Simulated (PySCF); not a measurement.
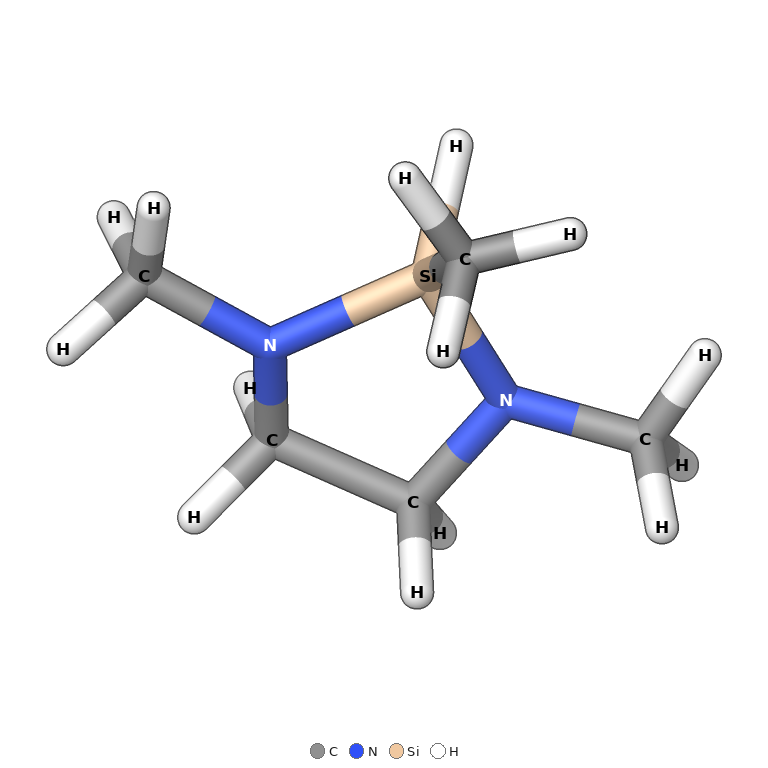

The computed structure is the end point of a GFN2-xTB optimisation. No frequency run is at hand to confirm it as a minimum. Level of theory: PBE0/pcSseg-1, gas phase (PySCF 2.14.0).

Predict the main results.

The species is C₅H₁₄N₂Si (`CN1CCN(C)[SiH]1C`).
- dipole moment: 0.46 D
- HOMO energy (Kohn–Sham orbital): −5.86 eV
- LUMO energy (Kohn–Sham orbital): 1.18 eV
- HOMO–LUMO gap: 7.03 eV

The geometry is semi-empirical. Around Si such bond lengths and angles can be off by a tenth of an ångström or more and by several degrees, and values that hang on the shape move with them.

Cost: the PBE0/pcSseg-1 NMR shielding run behind this (22 atoms in its input) took 75 s on one thread of Arm Neoverse N1, with a peak memory of 0.88 GiB. The host was shared with other jobs, which can slow a run.
